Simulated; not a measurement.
## Geometry relaxation, with input and output: YLu2As3 (part 1 of 2)

The run: geometry relaxation of YLu2As3 (P6/mmm, 6 atoms in the cell). Method and program: DFT, PBEsol, plane waves, PAW, no spin polarisation.

The structure was built on a prototype by a generator; it need not be a known phase.

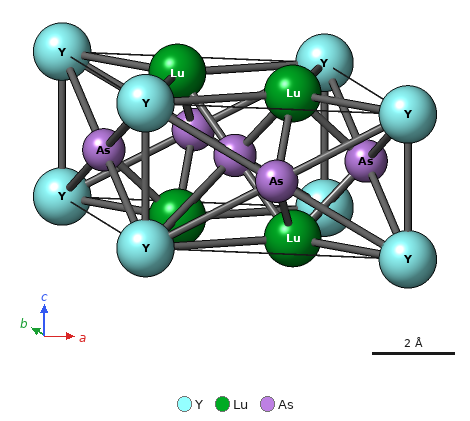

Figure 1. The structure as given in the input (ball-and-stick view of the cell of the calculation, seen slightly off an axis). An atom can appear more than once, as a periodic image.

**Input file**
```yaml
crystal:
  lattice:
    - [6.54678214, 0.0, 0.0]
    - [-3.27339107, 5.66967965, 0.0]
    - [0.0, 0.0, 3.6128007]
  atoms:
    - { symbol: "Y", position: [0.0, 0.0, 0.0] }
    - { symbol: Lu, position: [0.33333333, 0.66666667, 0.0] }
    - { symbol: Lu, position: [0.66666667, 0.33333333, 0.0] }
    - { symbol: As, position: [0.5, 0.0, 0.5] }
    - { symbol: As, position: [0.0, 0.5, 0.5] }
    - { symbol: As, position: [0.5, 0.5, 0.5] }
kpoints:
  mp_grid: { grid: [6, 6, 6] }
hamiltonian:
  xc: pbesol
scf:
  occupations: { method: fermi_dirac, width: 0.03 }
relax:
  f_tol: 0.01
  cell: {}
  max_steps: 120
```

Launched with:
```bash
dft run input.yaml --threads 2 --pin off --max-ram 2211MiB --backend cpu --events-out ev --progress --plain --runs-dir out
```

**Output**
```
Engine: dft, x86_64-unknown-linux-gnu
Pseudopotentials: kind: paw
Pseudopotential: Y, paw, valence charge 11, recommended cutoff 420 eV (normal), Y.paw
Pseudopotential: Lu, paw, valence charge 25, recommended cutoff 420 eV (normal), Lu.paw
Pseudopotential: As, paw, valence charge 15, recommended cutoff 420 eV (normal), As.paw
Functional definition: PBEsol
  exchange = pbesol_x
  correlation = pbesol_c
Crystal: 6 atoms, lattice volume = 134.101 Å³
Basis set: ecut = 420 eV, 2641 PW (Γ), exchange–correlation on 90×90×50 points (8 copies of the dense FFT grid, shifted against one another)
Bands: 64, of which v1, the nominal top of the filled ones, is band 53 counted from 1 (52 counted from 0)
Symmetry: 24 space group operations
Space group: P6/mmm (ITA 191), of the structure as read, at distance tolerance 5.1e-5 Å
k-points: 28 of 216
Non-local potential: Y, projectors of the file, l = 0: 3, l = 1: 2, l = 2: 2, l = 3: 1
Non-local potential: Lu, projectors of the file, l = 0: 3, l = 1: 2, l = 2: 2, l = 3: 3
Non-local potential: As, projectors of the file, l = 0: 2, l = 1: 2, l = 2: 3, l = 3: 1
PAW form: soft (Blöchl's): semilocal exchange-correlation on the pseudo side does not see the compensation charge
PAW frozen core: Y, regenerated for the run's functional, and the local potential with it (the file was generated under x = pbe(κ = 0.804, μ = 0.2195149727645171), c = pbe(β = 0.06672455060314922))
PAW frozen core: Lu, regenerated for the run's functional, and the local potential with it (the file was generated under x = pbe(κ = 0.804, μ = 0.2195149727645171), c = pbe(β = 0.06672455060314922))
PAW frozen core: As, regenerated for the run's functional, and the local potential with it (the file was generated under x = pbe(κ = 0.804, μ = 0.2195149727645171), c = pbe(β = 0.06672455060314922))
PAW one-centre angular grid: Y, 590 points (default); XC on 64 Gauss nodes
PAW one-centre angular grid: Lu, 590 points (default); XC on 64 Gauss nodes
PAW one-centre angular grid: As, 590 points (default); XC on 64 Gauss nodes
Initial density: superposition of atomic densities (neutral atoms: chi_scale 0, normalization atom), corrected by the library's trained network
Initial wavefunctions: pseudopotential atomic-orbital guess
Functional: x = pbesol(κ = 0.804, μ = 0.12345679012345678), c = pbesol(β = 0.046)
SCF iter   1: F=—  HF=-47460.773456 eV  |F-HF|=—  |Δ(HF+E_count)|=         —  Δρ=4.31e-3  dr2=2.59e-2  ethr=1.77e-3  ⟨swp⟩=6.5  Hψ=7407  notcnv=0  defer=7
preconditioner: auto → Kerker (q_TF=auto, 2.623 Å⁻¹)  [metal: Δε(μ)=0.033 eV  Ē_g=12.346 eV  σ=0.030 eV  W_gap=0.27  n_scr=44 (ndim 8)  ℏωp=26.8 eV  f_vac=0.000  D(μ)=4.25/eV (n_scr^D=32)]
SCF iter   2: F=—  HF=-47460.762363 eV  |F-HF|=—  |Δ(HF+E_count)|=   1.11e-2  Δρ=2.58e-3  dr2=1.05e-2  ethr=2.44e-5  ⟨swp⟩=3.1  Hψ=4330  notcnv=0  defer=85
SCF iter   3: F=—  HF=-47460.761215 eV  |F-HF|=—  |Δ(HF+E_count)|=   1.15e-3  Δρ=1.78e-3  dr2=4.52e-3  ethr=9.91e-6  ⟨swp⟩=3.7  Hψ=4034  notcnv=0  defer=85
SCF iter   4: F=—  HF=-47460.759788 eV  |F-HF|=—  |Δ(HF+E_count)|=   1.43e-3  Δρ=4.92e-4  dr2=5.93e-4  ethr=4.26e-6  ⟨swp⟩=2.1  Hψ=3198  notcnv=0  defer=85
SCF iter   5: F=—  HF=-47460.759674 eV  |F-HF|=—  |Δ(HF+E_count)|=   1.14e-4  Δρ=2.62e-4  dr2=8.33e-5  ethr=5.59e-7  ⟨swp⟩=2.0  Hψ=3049  notcnv=0  defer=85
SCF iter   6: F=—  HF=-47460.759642 eV  |F-HF|=—  |Δ(HF+E_count)|=   3.17e-5  Δρ=7.95e-5  dr2=1.45e-5  ethr=7.86e-8  ⟨swp⟩=2.0  Hψ=2830  notcnv=0  defer=85
SCF iter   7: F=—  HF=-47460.759641 eV  |F-HF|=—  |Δ(HF+E_count)|=   1.50e-6  Δρ=2.25e-5  dr2=5.39e-7  ethr=1.37e-8  ⟨swp⟩=2.1  Hψ=2860  notcnv=0  defer=85
SCF iter   8: F=-47460.759641 eV  HF=-47460.759641 eV  |F-HF|=6.09e-8  |Δ(HF+E_count)|=   2.30e-8  Δρ=9.56e-6  dr2=9.73e-8  ethr=9.43e-11  ⟨swp⟩=6.6  Hψ=9796  notcnv=0
SCF 1 converged in 8 iterations: F = -47460.759641 eV  dr2 = 9.73e-8
  greatest PAW one-centre occupation: 0.999 electrons in one spin orbital (limit 2), on the As atom at site 4 (counted from 0), in its partial waves of l = 2
relax step   1: F+E_penalty+E_count = -47460.75964075 eV  Δ(F+E_penalty+E_count) = +0.000e0 eV  max|allowed force component| = 5.204e-18 eV/Å  Δτ_max = 0.0000 Å  P = +8.793 GPa  Ω = 134.101 Å³  (8 SCF iters, dr2 threshold 1.00e-7 eV, accepted)
Crystal: 6 atoms, lattice volume = 144.463 Å³
Basis set: ecut = 420 eV, 2785 PW (Γ), exchange–correlation on 90×90×50 points (8 copies of the dense FFT grid, shifted against one another)
Initial density: handed on by an earlier stage of this run
Initial wavefunctions: those handed on with the density
iter 1 solved again at ethr=1.71e-4 eV; its pass at ethr=3.10e-3 eV (dr2=1.81e-1 eV) is discarded
SCF iter   1: F=—  HF=-47461.213968 eV  |F-HF|=—  |Δ(HF+E_count)|=         —  Δρ=6.44e-3  dr2=1.80e-1  ethr=1.71e-4  ⟨swp⟩=2.6  Hψ=12634  notcnv=0
preconditioner: auto → Kerker (q_TF=auto, 2.591 Å⁻¹)  [metal: Δε(μ)=0.028 eV  Ē_g=6.754 eV  σ=0.030 eV  W_gap=0.22  n_scr=44 (ndim 8)  ℏωp=22.3 eV  f_vac=0.000  D(μ)=5.89/eV (n_scr^D=44)]
SCF iter   2: F=—  HF=-47461.186317 eV  |F-HF|=—  |Δ(HF+E_count)|=   2.77e-2  Δρ=4.28e-3  dr2=7.56e-2  ethr=1.70e-4  ⟨swp⟩=3.2  Hψ=2300  notcnv=0
SCF iter   3: F=—  HF=-47461.169425 eV  |F-HF|=—  |Δ(HF+E_count)|=   1.69e-2  Δρ=1.43e-3  dr2=4.85e-3  ethr=7.13e-5  ⟨swp⟩=4.2  Hψ=3531  notcnv=0
SCF iter   4: F=—  HF=-47461.167868 eV  |F-HF|=—  |Δ(HF+E_count)|=   1.56e-3  Δρ=1.14e-3  dr2=1.83e-3  ethr=4.57e-6  ⟨swp⟩=3.5  Hψ=4660  notcnv=0  defer=67
SCF iter   5: F=—  HF=-47461.166695 eV  |F-HF|=—  |Δ(HF+E_count)|=   1.17e-3  Δρ=5.02e-4  dr2=5.28e-4  ethr=1.73e-6  ⟨swp⟩=3.0  Hψ=4442  notcnv=0  defer=67
SCF iter   6: F=—  HF=-47461.166652 eV  |F-HF|=—  |Δ(HF+E_count)|=   4.24e-5  Δρ=1.70e-4  dr2=6.70e-5  ethr=4.98e-7  ⟨swp⟩=2.0  Hψ=3179  notcnv=0  defer=67
SCF iter   7: F=—  HF=-47461.166628 eV  |F-HF|=—  |Δ(HF+E_count)|=   2.39e-5  Δρ=6.76e-5  dr2=6.82e-6  ethr=6.32e-8  ⟨swp⟩=3.0  Hψ=4527  notcnv=0  defer=67
SCF iter   8: F=—  HF=-47461.166630 eV  |F-HF|=—  |Δ(HF+E_count)|=   1.78e-6  Δρ=3.02e-5  dr2=1.36e-6  ethr=6.43e-9  ⟨swp⟩=3.0  Hψ=3929  notcnv=0  defer=67
SCF iter   9: F=-47461.166630 eV  HF=-47461.166630 eV  |F-HF|=2.81e-7  |Δ(HF+E_count)|=   4.43e-8  Δρ=1.27e-5  dr2=2.17e-7  ethr=5.66e-10  ⟨swp⟩=7.0  Hψ=10470  notcnv=0
SCF 2 converged in 9 iterations: F = -47461.166630 eV  dr2 = 2.17e-7
  greatest PAW one-centre occupation: 0.999 electrons in one spin orbital (limit 2), on the As atom at site 3 (counted from 0), in its partial waves of l = 2
relax step   2: F+E_penalty+E_count = -47461.16662984 eV  Δ(F+E_penalty+E_count) = -4.070e-1 eV  max|allowed force component| = 1.156e-17 eV/Å  Δτ_max = 0.0000 Å  P = +1.234 GPa  Ω = 144.463 Å³  energy of the carried Pulay correction = -2.451e-3 eV  (9 SCF iters, dr2 threshold 6.00e-7 eV, accepted)
Crystal: 6 atoms, lattice volume = 145.911 Å³
iter 1 solved again at ethr=6.54e-6 eV; its pass at ethr=3.10e-3 eV (dr2=6.93e-3 eV) is discarded
SCF iter   1: F=—  HF=-47461.181354 eV  |F-HF|=—  |Δ(HF+E_count)|=         —  Δρ=1.35e-3  dr2=7.09e-3  ethr=6.54e-6  ⟨swp⟩=3.6  Hψ=11688  notcnv=0
preconditioner: auto → Kerker (q_TF=auto, 2.587 Å⁻¹)  [metal: Δε(μ)=0.043 eV  Ē_g=6.815 eV  σ=0.030 eV  W_gap=0.34  n_scr=44 (ndim 8)  ℏωp=22.2 eV  f_vac=0.000  D(μ)=4.45/eV (n_scr^D=32)]
SCF iter   2: F=—  HF=-47461.180332 eV  |F-HF|=—  |Δ(HF+E_count)|=   1.02e-3  Δρ=8.56e-4  dr2=2.96e-3  ethr=6.54e-6  ⟨swp⟩=1.3  Hψ=1951  notcnv=0
SCF iter   3: F=—  HF=-47461.180143 eV  |F-HF|=—  |Δ(HF+E_count)|=   1.90e-4  Δρ=5.63e-4  dr2=3.69e-4  ethr=2.79e-6  ⟨swp⟩=3.5  Hψ=4405  notcnv=0
SCF iter   4: F=—  HF=-47461.179586 eV  |F-HF|=—  |Δ(HF+E_count)|=   5.57e-4  Δρ=1.95e-4  dr2=7.44e-5  ethr=3.49e-7  ⟨swp⟩=3.7  Hψ=4851  notcnv=0
SCF iter   5: F=—  HF=-47461.179603 eV  |F-HF|=—  |Δ(HF+E_count)|=   1.78e-5  Δρ=7.66e-5  dr2=1.08e-5  ethr=7.02e-8  ⟨swp⟩=2.0  Hψ=2791  notcnv=0
SCF iter   6: F=—  HF=-47461.179602 eV  |F-HF|=—  |Δ(HF+E_count)|=   1.18e-6  Δρ=2.81e-5  dr2=1.09e-6  ethr=1.02e-8  ⟨swp⟩=3.0  Hψ=4216  notcnv=0
SCF iter   7: F=-47461.179602 eV  HF=-47461.179602 eV  |F-HF|=2.36e-7  |Δ(HF+E_count)|=   1.59e-7  Δρ=8.02e-6  dr2=1.07e-7  ethr=5.66e-10  ⟨swp⟩=6.9  Hψ=10387  notcnv=0
SCF 3 converged in 7 iterations: F = -47461.179602 eV  dr2 = 1.07e-7
relax step   3: F+E_penalty+E_count = -47461.17960220 eV  Δ(F+E_penalty+E_count) = -1.297e-2 eV  max|allowed force component| = 1.060e-17 eV/Å  Δτ_max = 0.0000 Å  P = +0.196 GPa  Ω = 145.911 Å³  energy of the carried Pulay correction = -2.785e-3 eV  (7 SCF iters, dr2 threshold 6.00e-7 eV, accepted)
Crystal: 6 atoms, lattice volume = 146.083 Å³
Basis set: ecut = 420 eV, 2797 PW (Γ), exchange–correlation on 90×90×50 points (8 copies of the dense FFT grid, shifted against one another)
iter 1 solved again at ethr=8.34e-7 eV; its pass at ethr=3.10e-3 eV (dr2=8.84e-4 eV) is discarded
SCF iter   1: F=—  HF=-47461.180354 eV  |F-HF|=—  |Δ(HF+E_count)|=         —  Δρ=4.62e-4  dr2=8.12e-4  ethr=8.34e-7  ⟨swp⟩=4.8  Hψ=9350  notcnv=0
preconditioner: auto → Kerker (q_TF=auto, 2.586 Å⁻¹)  [metal: Δε(μ)=0.026 eV  Ē_g=6.830 eV  σ=0.030 eV  W_gap=0.21  n_scr=44 (ndim 8)  ℏωp=22.2 eV  f_vac=0.000  D(μ)=4.50/eV (n_scr^D=32)]
SCF iter   2: F=—  HF=-47461.180240 eV  |F-HF|=—  |Δ(HF+E_count)|=   1.13e-4  Δρ=2.76e-4  dr2=2.91e-4  ethr=7.66e-7  ⟨swp⟩=1.1  Hψ=1799  notcnv=0
SCF iter   3: F=—  HF=-47461.180239 eV  |F-HF|=—  |Δ(HF+E_count)|=   1.04e-6  Δρ=1.30e-4  dr2=2.37e-5  ethr=2.74e-7  ⟨swp⟩=3.2  Hψ=3903  notcnv=0
SCF iter   4: F=—  HF=-47461.180209 eV  |F-HF|=—  |Δ(HF+E_count)|=   3.06e-5  Δρ=6.86e-5  dr2=1.03e-5  ethr=2.24e-8  ⟨swp⟩=3.8  Hψ=4854  notcnv=0
SCF iter   5: F=—  HF=-47461.180206 eV  |F-HF|=—  |Δ(HF+E_count)|=   2.80e-6  Δρ=2.54e-5  dr2=1.46e-6  ethr=9.73e-9  ⟨swp⟩=2.9  Hψ=3567  notcnv=0
SCF iter   6: F=-47461.180206 eV  HF=-47461.180206 eV  |F-HF|=6.73e-8  |Δ(HF+E_count)|=   2.57e-7  Δρ=1.06e-5  dr2=1.44e-7  ethr=4.65e-10  ⟨swp⟩=7.0  Hψ=9969  notcnv=0
SCF 4 converged in 6 iterations: F = -47461.180206 eV  dr2 = 1.44e-7
  greatest PAW one-centre occupation: 0.999 electrons in one spin orbital (limit 2), on the As atom at site 5 (counted from 0), in its partial waves of l = 2
relax step   4: F+E_penalty+E_count = -47461.18020571 eV  Δ(F+E_penalty+E_count) = -6.035e-4 eV  max|allowed force component| = 2.891e-18 eV/Å  Δτ_max = 0.0000 Å  P = +0.002 GPa  Ω = 146.083 Å³  energy of the carried Pulay correction = -2.827e-3 eV  (6 SCF iters, dr2 threshold 4.93e-7 eV, accepted)
Basis set: ecut = 420 eV, 2797 PW (Γ), exchange–correlation on 90×90×54 points (8 copies of the dense FFT grid, shifted against one another)
Initial wavefunctions: pseudopotential atomic-orbital guess (no wavefunctions were taken with the density)
iter 1 solved again at ethr=1.23e-7 eV; its pass at ethr=3.10e-3 eV (dr2=1.31e-4 eV) is discarded
SCF iter   1: F=—  HF=-47461.183840 eV  |F-HF|=—  |Δ(HF+E_count)|=         —  Δρ=1.45e-4  dr2=2.69e-6  ethr=1.23e-7  ⟨swp⟩=4.6  Hψ=14524  notcnv=0
preconditioner: auto → Kerker (q_TF=auto, 2.586 Å⁻¹)  [metal: Δε(μ)=0.029 eV  Ē_g=6.834 eV  σ=0.030 eV  W_gap=0.23  n_scr=44 (ndim 8)  ℏωp=22.2 eV  f_vac=0.000  D(μ)=4.36/eV (n_scr^D=32)]
SCF iter   2: F=—  HF=-47461.183834 eV  |F-HF|=—  |Δ(HF+E_count)|=   5.73e-6  Δρ=9.45e-5  dr2=4.64e-6  ethr=2.54e-9  ⟨swp⟩=3.0  Hψ=4593  notcnv=0
SCF iter   3: F=—  HF=-47461.183834 eV  |F-HF|=—  |Δ(HF+E_count)|=   8.00e-7  Δρ=5.84e-5  dr2=7.50e-7  ethr=2.54e-9  ⟨swp⟩=3.0  Hψ=3719  notcnv=0
SCF iter   4: F=—  HF=-47461.183834 eV  |F-HF|=—  |Δ(HF+E_count)|=   8.87e-7  Δρ=1.63e-5  dr2=8.80e-8  ethr=7.07e-10  ⟨swp⟩=2.0  Hψ=3018  notcnv=0
SCF iter   5: F=—  HF=-47461.183835 eV  |F-HF|=—  |Δ(HF+E_count)|=   4.87e-8  Δρ=3.44e-6  dr2=1.03e-8  ethr=8.30e-11  ⟨swp⟩=2.5  Hψ=3302  notcnv=0
SCF iter   6: F=—  HF=-47461.183835 eV  |F-HF|=—  |Δ(HF+E_count)|=   3.10e-9  Δρ=1.03e-6  dr2=1.14e-9  ethr=9.74e-12  ⟨swp⟩=2.8  Hψ=3319  notcnv=0
SCF iter   7: F=—  HF=-47461.183835 eV  |F-HF|=—  |Δ(HF+E_count)|=  1.89e-10  Δρ=2.16e-7  dr2=1.37e-10  ethr=1.08e-12  ⟨swp⟩=2.1  Hψ=3373  notcnv=0
SCF iter   8: F=-47461.183835 eV  HF=-47461.183835 eV  |F-HF|=4.37e-11  |Δ(HF+E_count)|=  1.46e-11  Δρ=1.30e-7  dr2=3.40e-11  ethr=1.00e-12  ⟨swp⟩=6.0  Hψ=9153  notcnv=0
SCF 5 converged in 8 iterations: F = -47461.183835 eV  dr2 = 3.40e-11
relax step   5: F+E_penalty+E_count = -47461.18383455 eV  Δ(F+E_penalty+E_count) = -3.629e-3 eV  max|allowed force component| = 5.108e-18 eV/Å  Δτ_max = 0.0000 Å  P = +0.017 GPa  Ω = 146.083 Å³  stress off target by 7.88e-2 GPa  SCF on the basis re-selected at this cell (its energy is not comparable with the rows above)  (8 SCF iters)
basis re-selected at this cell: Δ(F+E_penalty+E_count) = -3.629e-3 eV, ΔP = +0.015 GPa vs the last step (what re-selecting the basis moved, of the pressure what is left beyond the Pulay correction that the steps carried, after the strain that the cell walked since its last selection, with what the two solves' SCF thresholds leave and, on support functions, any second-order correction that the steps lacked; it is no measure of the basis error at this ecutwfc). The dense FFT grid was sized anew with the basis: this SCF ran on 45×45×27 points, the steps before it on 45×45×25, so part of this shift can come from that change (see relax.cell in the input reference). This SCF's stress stands 7.88e-2 GPa from its target on what of the cell is left free (relax.cell.stress_tol is 5.00e-2 GPa) and its largest allowed force component is 5.11e-18 eV/Å (relax.f_tol is 1.00e-2 eV/Å): not within both, so this SCF does not close the relaxation
Crystal: 6 atoms, lattice volume = 146.001 Å³
iter 1 solved again at ethr=1.52e-7 eV; its pass at ethr=3.10e-3 eV (dr2=1.61e-4 eV) is discarded
```

The PBEsol relaxation behind this (6 atoms in its input) took 2.1 min (wall time) on 2 threads of AMD EPYC (Zen 3), with a peak memory of 0.63 GiB. The host was shared with other jobs. The program was a development build.
